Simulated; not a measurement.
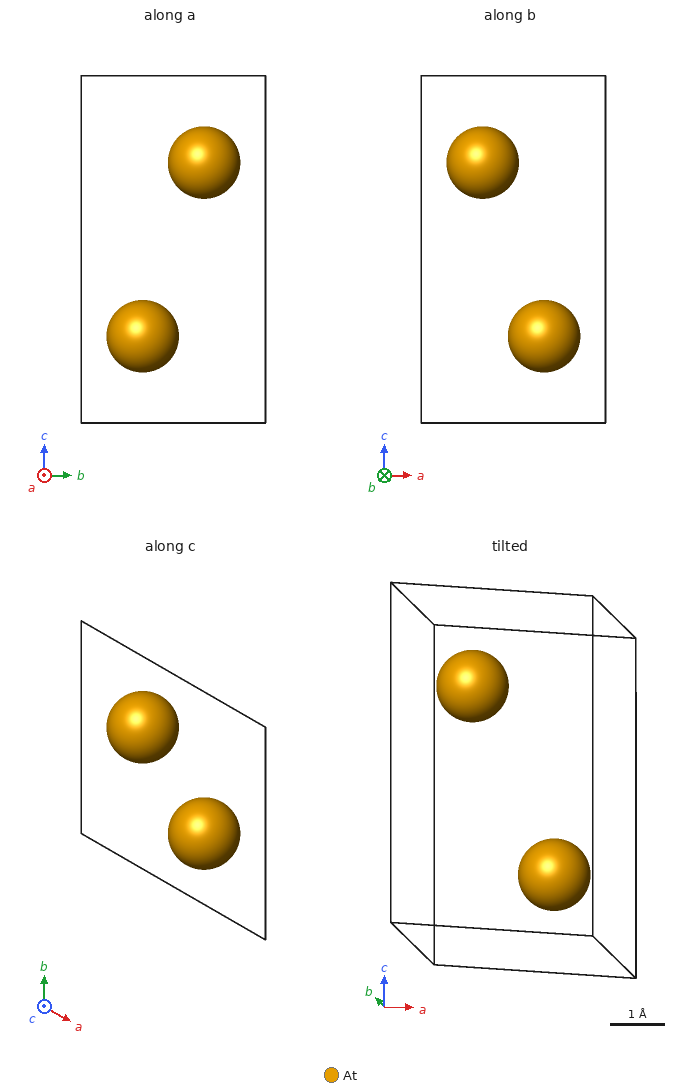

The figure gives a spheres-only picture of the atoms, viewed along the a axis, along the b axis, along the c axis and slightly off an axis. Atoms at the boundary of the conventional unit cell (the box) are drawn once for each face, edge or corner they touch.

Lattice parameters: a = 3.9834 Å, b = 3.9834 Å, c = 6.5062 Å, α = 90.000°, β = 90.000°, γ = 120.000°.

### Give the structure in the form of a CIF in P1 with every atom of the cell.

```cif
data_structure
_symmetry_space_group_name_H-M 'P 1'
_symmetry_Int_Tables_number 1
_cell_length_a 3.9834
_cell_length_b 3.9834
_cell_length_c 6.5062
_cell_angle_alpha 90.000
_cell_angle_beta 90.000
_cell_angle_gamma 120.000
_cell_volume 89.41
loop_
_atom_site_label
_atom_site_type_symbol
_atom_site_fract_x
_atom_site_fract_y
_atom_site_fract_z
_atom_site_occupancy
At1 At 0.3333 0.6667 0.7500 1
At2 At 0.6667 0.3333 0.2500 1
```

The model was built from a structure type filled with this element by a generator (whether the element takes this form wasn't checked). It was relaxed at fixed volume with DFT PBE, scalar-relativistic, plane waves, PAW.

The PBE fixed-volume relaxation behind this (2 atoms in its input) needed 8.8 s of wall time on 2 threads of Arm Neoverse N1, with a peak memory of 0.43 GiB. The command was `dft run input.yaml --threads 2 --pin off --max-ram 3072MiB --backend cpu --events-out ev --progress --plain --runs-dir out`. The host was shared with other jobs. The program was a development build.
